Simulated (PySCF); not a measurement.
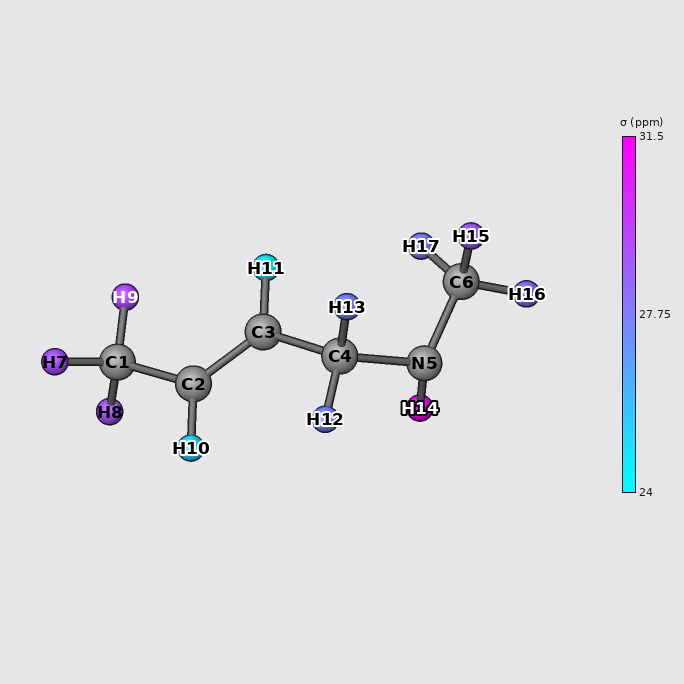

Atoms are coloured by their isotropic NMR shieldings (H only, the others grey). The computed structure is the end point of a PBE0-D3(BJ)/def2-SVP optimisation. No frequency run is at hand to confirm it as a minimum. Level of theory: GIAO LDA/pcSseg-1 NMR shielding, non-relativistic, gas phase (PySCF 2.14.0).

Which H atom is the most shielded (lowest chemical shift)?

Answer. H14 (31.30 ppm).

Which H atom is the least shielded (highest chemical shift)?

Answer. H11 (24.42 ppm).

How wide is the range of H shifts?

Answer. 6.88 ppm.

List the isotropic NMR shieldings of the H atoms.

```
atom  σ (ppm)
  H7    29.00
  H8    28.96
  H9    29.22
 H10    25.17
 H11    24.42
 H12    27.50
 H13    27.66
 H14    31.30
 H15    28.67
 H16    28.12
 H17    27.79
```

The LDA/pcSseg-1 NMR shielding run behind this (17 atoms in its input) took 20 s on one thread (processor not recorded).
